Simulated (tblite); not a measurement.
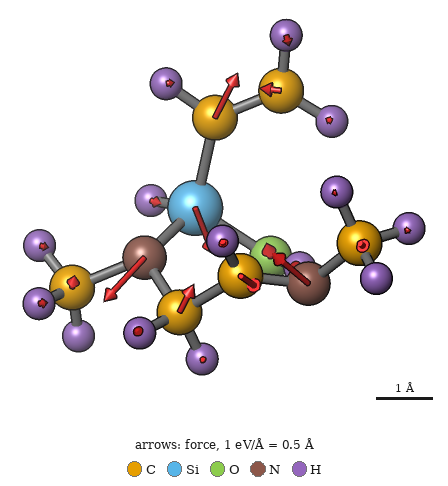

Starting geometry of C$_{6}$H$_{14}$N$_{2}$OSi with the computed forces as red arrows. Style: ball-and-stick. Shown at a tilt.

All numbers below come from GFN2-xTB geometry optimisation, gas phase (tblite 0.8.0). 

**Is this structure relaxed? If not, where do the atoms go?**

It isn't relaxed: the largest force vector, on an N atom, is 2.44 eV/Å. The final displacements have little in common with the starting forces (cosine between the two patterns 0.09). The energy falls by 0.529 eV in 179 geometry steps. The largest move after the best rigid fit is that of an H atom, 1.72 Å. By element the largest moves are H 1.72 Å, C 0.79 Å, N 0.52 Å, Si 0.36 Å, O 0.32 Å. Near-neighbour distances that change, for instance: C–Si 1.821 → 1.894 Å, O–Si 1.660 → 1.619 Å, C–N 1.478 → 1.439 Å, C–N 1.465 → 1.429 Å. Among the angles between lasting bonds that change: C–N–C 113.4° → 120.9°, C–N–C 107.8° → 115.2°, C–C–H 104.9° → 110.7°. Among other motions, groups turn about C–N by about 35°.

The GFN2-xTB geometry optimisation behind this (24 atoms in its input) needed 3.2 s (wall time) on one thread of Arm Neoverse N1, with a peak memory of 0.19 GiB. The host was shared with other jobs.
